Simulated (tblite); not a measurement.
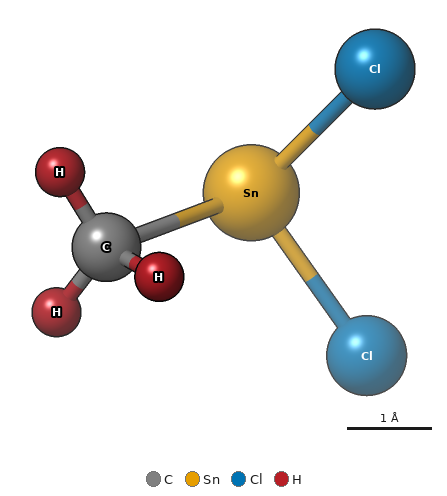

Fig. 1: The input geometry (ball-and-stick view, seen at a tilt). Sticks mark near contacts.

Frequency calculation of CH$_{3}$Cl$_{2}$Sn

- system: CH$_{3}$Cl$_{2}$Sn, multiplicity 2, SMILES [CH3][Sn]([Cl])[Cl]
- method: GFN2-xTB, U-SCC (tblite 0.8.0)

The geometry was optimised with GFN2-xTB.

Input file (run.py):
```python
"""GFN2-xTB harmonic vibrations"""
import json
import numpy as np
from tblite.interface import Calculator
from tblite.interface import symbols_to_numbers
from ase.data import atomic_masses

symbols = list(map(str, np.loadtxt("geom.xyz", skiprows=2, usecols=0, dtype=str, ndmin=1)))
numbers = np.array(symbols_to_numbers(symbols))
positions = np.loadtxt("geom.xyz", skiprows=2, usecols=(1, 2, 3), ndmin=2) / 0.52917721

tb = Calculator("GFN2-xTB", numbers, positions, charge=0, uhf=1)
tb.set("verbosity", 0)
tb.set("accuracy", 0.01)
tb.add("spin-polarization", 1.0)
res = tb.singlepoint()
h = 0.005  # bohr
n = positions.size
H, D = np.zeros((n, n)), np.zeros((n, 3))
for a in range(n):
    g, d = [], []
    for sign in (1, -1):
        x = positions.ravel().copy()
        x[a] += sign * h
        tb.update(x.reshape(-1, 3))
        y = tb.singlepoint()
        g.append(y.get('gradient').ravel())
        d.append(y.get('dipole'))
    H[a], D[a] = (g[0] - g[1]) / (2 * h), (d[0] - d[1]) / (2 * h)
mass = np.repeat(atomic_masses[numbers], 3)
H = (H + H.T) / 2 / np.sqrt(np.outer(mass, mass))
# project out translations and rotations
com = positions - atomic_masses[numbers] @ positions / atomic_masses[numbers].sum()
T = [np.tile(v, len(numbers)) for v in np.eye(3)] + [np.cross(com, v).ravel() for v in np.eye(3)]
U, sv, _ = np.linalg.svd((np.array(T) * np.sqrt(mass)).T)
Q = U[:, (sv > 1e-3 * sv.max()).sum():]
w, V = np.linalg.eigh(Q.T @ H @ Q)
freq = np.sign(w) * np.sqrt(np.abs(w)) * 5140.487
inten = (((Q @ V).T / np.sqrt(mass)) @ D) ** 2
inten = inten.sum(axis=1) * 974.88
print(f"E = {res.get('energy'):.8f} Eh, max gradient {np.abs(res.get('gradient')).max():.2e} Eh/bohr")
print("mode   frequency/cm^-1   IR/(km/mol)")
for i, (v, s) in enumerate(zip(freq, inten), 1):
    print(f"{i:4d} {v:14.2f} {s:14.3f}")
zpe = freq[freq > 0].sum() / 2 / 219474.63
print(f"imaginary modes: {(freq < -10).sum()}, zero-point energy {zpe:.6f} Eh = {zpe * 627.5095:.4f} kcal/mol")
out = {k: np.asarray(res.get(k)).tolist() for k in ("energy", "gradient", "charges", "dipole", "orbital-energies", "orbital-occupations")}
out.update(symbols=symbols, positions=(positions * 0.529177210903).tolist(), frequencies=freq.tolist(), intensities=inten.tolist(), zpe=zpe)
json.dump(out, open("results.json", "w"))
```

File geom.xyz:
```
7
start geometry
C     -0.305812     1.139691    -0.192305
Sn    -0.288522    -1.136855     0.782127
Cl     1.983327    -1.527888     1.433432
Cl    -0.517926    -2.623908    -1.081926
H     -1.287368     1.290827    -0.617361
H     -0.060014     1.824112     0.606511
H      0.476315     1.034021    -0.930479
```

Run on 1 thread of Intel Xeon @ 2.70GHz, 189 GiB of memory available, shared host.

Command:
```bash
python run.py
```

What the program printed:
```
E = -14.94877250 Eh, max gradient 2.67e-05 Eh/bohr
mode   frequency/cm^-1   IR/(km/mol)
   1          22.46          0.044
   2          68.11          0.761
   3          71.82          2.585
   4          95.18          6.141
   5         221.12          7.848
   6         285.30         28.576
   7         301.35         19.194
   8         508.42         13.018
   9         512.40         28.431
  10         965.58         63.642
  11        1367.86          6.831
  12        1371.07          3.782
  13        3029.59         20.934
  14        3081.92         10.515
  15        3085.43         14.717
imaginary modes: 0, zero-point energy 0.034144 Eh = 21.4259 kcal/mol
```

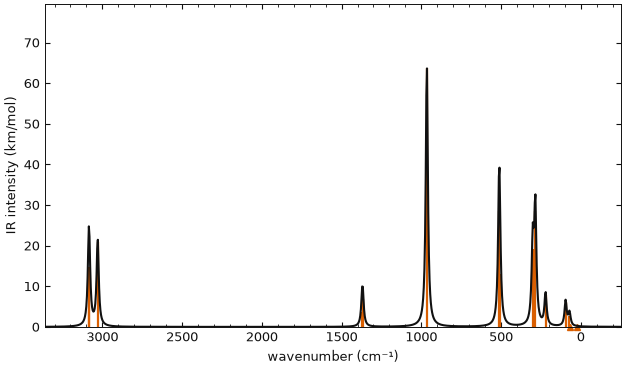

Fig. 2: Harmonic infrared spectrum, unscaled: sticks (degenerate modes added up, dark ones marked on the axis) with a Lorentzian envelope of 16 cm⁻¹ full width, scaled to the tallest stick. 15 modes from 22 to 3085 cm⁻¹, none imaginary. The strongest line is at 966 cm⁻¹ (64 km/mol). All modes, in cm⁻¹ (km/mol): 22 (0.0), 68 (0.8), 72 (2.6), 95 (6.1), 221 (7.8), 285 (29), 301 (19.2), 508 (13.0), 512 (28), 966 (64), 1368 (6.8), 1371 (3.8), 3030 (21), 3082 (10.5), 3085 (14.7).

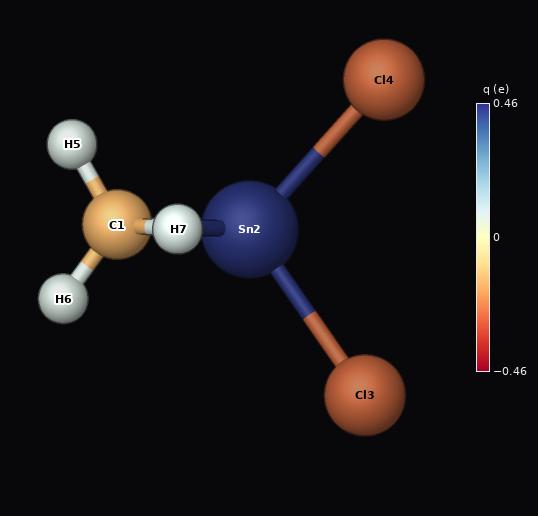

Fig. 3: Mulliken charges, as the colour of each atom (ball-and-stick view, seen at a tilt; atoms are numbered from 1 in the order of the input). By element: C −0.16, Sn +0.44, Cl −0.25 and H +0.07 to +0.08 e.

Results in brief:

```tsv
quantity	value
outcome	converged
total energy	−14.948772 hartree
basis functions	34
largest force	0.002 eV/Å
zero-point energy	0.034144 hartree
dipole moment	5.22 D
wavenumbers, lowest and highest	22 and 3085 cm⁻¹
wall time	0.8 s
peak memory	0.067 GiB
```
